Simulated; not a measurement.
# ClHOZn: what the fields show

Input file:

```
crystal:
  periodic: [false, false, false]
  atoms:
    - { symbol: Zn, position_ang: [0.0, 0.0, 0.0] }
    - { symbol: Cl, position_ang: [0.0, 0.0, 2.24] }
    - { symbol: O, position_ang: [0.0, 0.0, -1.79] }
    - { symbol: H, position_ang: [0.2547, -0.9174, -2.1271] }
basis:
  gaussian: { orbitals: def2-SVP }
hamiltonian:
  xc: pbe0
  dispersion: d4
relax:
  f_tol: 0.02
  max_steps: 40
output:
  orbitals: {}
```

Run with:

```sh
dft run input.yaml --threads 1 --pin off --max-ram 2048MiB --backend cpu --events-out ev --progress --plain --runs-dir out
```

The fields are those of the run's last geometry, not of the input's.

All numbers below come from an electronic-structure code, RKS PBE0-D4/def2-SVP.

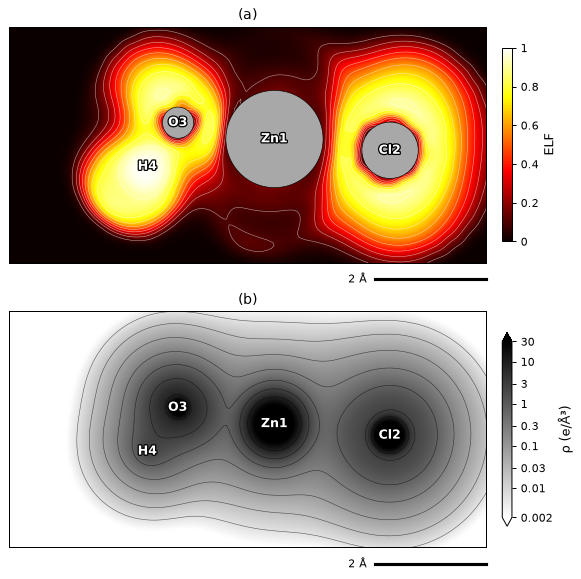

Figure 1. (a) ELF; (b) electron density on the molecular plane. Grey discs cover the atomic cores in the ELF map.

What do the fields say about this system?

Answer. The section cuts through Zn, Cl, O and H sites.
Zn–O (1.77 Å): ρ is about 0.87 e/Å³ halfway; the ELF peaks at about 0.85 in the valence shell of O, 0.6 Å from its nucleus, and is about 0.20 at the midpoint.
Zn–Cl (2.10 Å): ρ at the midpoint is about 0.68 e/Å³; the ELF peaks at about 0.80 in the valence shell of Cl, 0.8 Å from its nucleus, and is about 0.40 at the midpoint.
O–H (0.96 Å): the density is about 3.6 e/Å³ at the midpoint; the ELF climbs to about 1 towards the hydrogen, as it does in any bond to H (a covalent bond by its length).
The ELF also peaks beside Cl2 and O3, away from the bonds: lone-pair regions.

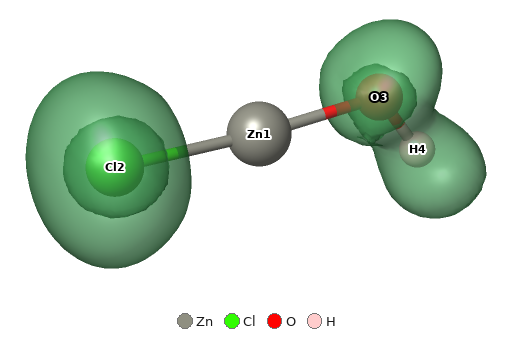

Figure 2. Isosurface of the ELF at 0.75 (green), seen at a tilt. Only the valence region is drawn (cores and ρ < 0.01 e/Å³ removed).

Where are the electrons localised?

Answer. The surface consists of one region wrapped around Cl (its valence shell) and one joined region spread over several atoms (H, O), in which their bonds and any lone pairs are merged.

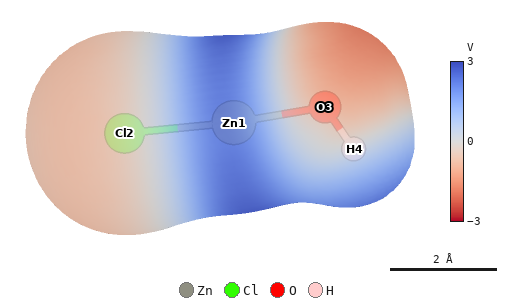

Figure 3. The molecular electrostatic potential painted on the density surface at 0.002 e/bohr³, seen across its widest extent; the colour scale runs from red (negative) to blue (positive).

Where is the surface potential most negative and most positive?

Answer. The most negative region (about −1.8 V) lies over O3, the most positive (about +2.7 V) over Zn1. O3 is a likely acceptor of a hydrogen bond.

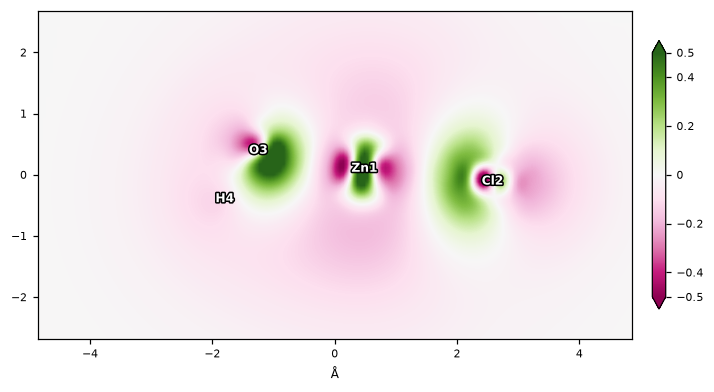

Figure 4. One frontier orbital on the molecular plane (values in Å⁻³ᐟ²; the overall sign is arbitrary).

Which orbital is it: HOMO or LUMO?

Answer. The LUMO, at −1.08 eV. By Hirshfeld shares it lies mainly on Zn1 (about 60 %), Cl2 (about 20 %), O3 (about 15 %) and H4 (about 5 %).

Run time: the PBE0-D4/def2-SVP relaxation behind this (4 atoms in its input) took 15 s of wall time on one thread of Arm Neoverse V2, with a peak memory of 0.14 GiB. The host was shared, and the program was a development build.
